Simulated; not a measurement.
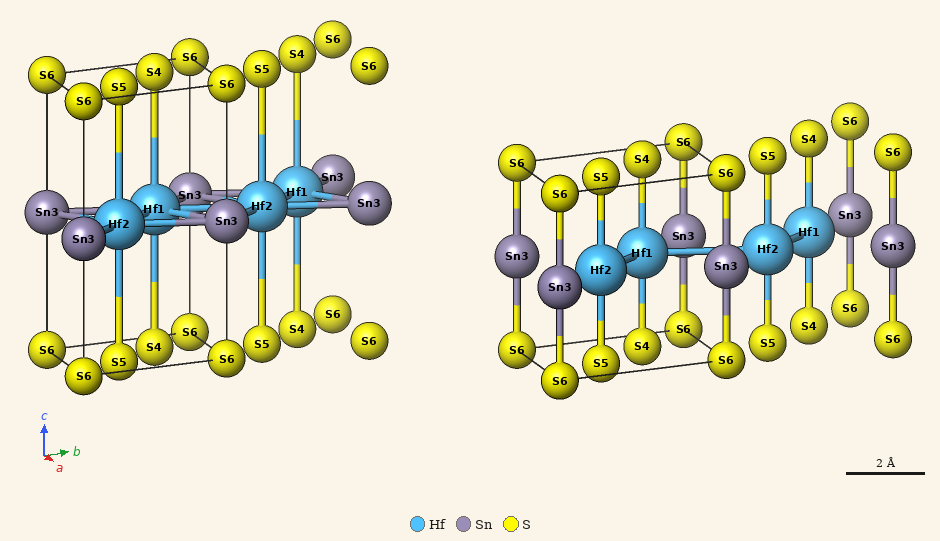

Two geometries of solid Hf₂SnS₃ (a generated structure, set up in P6/mmm) (coarse preliminary run), drawn at one scale. One is the start of a relaxation, the other its converged end. Style: ball-and-stick. Shown: the cell of the calculation, repeated 1 × 2 × 1 with one cell outlined, slightly off an axis.

Theory: DFT PBE, scalar-relativistic, plane waves, PAW. (plane-wave cutoff 420 eV; k-point mesh 6 × 6 × 4; occupations gaussian; smearing width 0.1 eV; no spin polarisation; cell and atoms relaxed; force threshold 0.04 eV/Å; at most 70 steps)

> Which geometry has the lower energy?

The right one is the relaxed one. The atoms keep their places relative to the cell (all moves are under 0.005 Å). Cell: a = b 4.925 → 5.743 Å (+16.6 %), c 7.207 → 4.902 Å (−32.0 %). Volume −7.5 %. Some distances before and after: Hf1–S4 3.603 → 2.451 Å, Sn3–S6 3.603 → 2.451 Å, Hf1–Hf2 2.843 → 3.316 Å, Hf1–Sn3 2.843 → 3.316 Å. New near contacts form, among them: Sn3–S6 (3.60 → 2.45 Å). The space group stays P6/mmm (No. 191). After 11 accepted moves (14 points after the start) the energy has fallen by 5.740 eV per cell of the calculation. All forces vanish by symmetry, so only the cell relaxes. Pressure: −1.04 GPa at the start and 0.15 GPa at the end. The line search rejected the trial step at point 8 of the run, counted from 0. The SCF was repeated twice at an unchanged geometry on a basis and grid sized afresh for the cell, which shifted the energy by 22.1 meV per cell of the calculation at most. Cost: 3.4 min on 1 thread of Arm Neoverse V1 (shared host), peak memory 0.48 GiB.

Limits of the set-up: without a dispersion correction the spacing of layers or molecules that only dispersion holds together is unreliable.
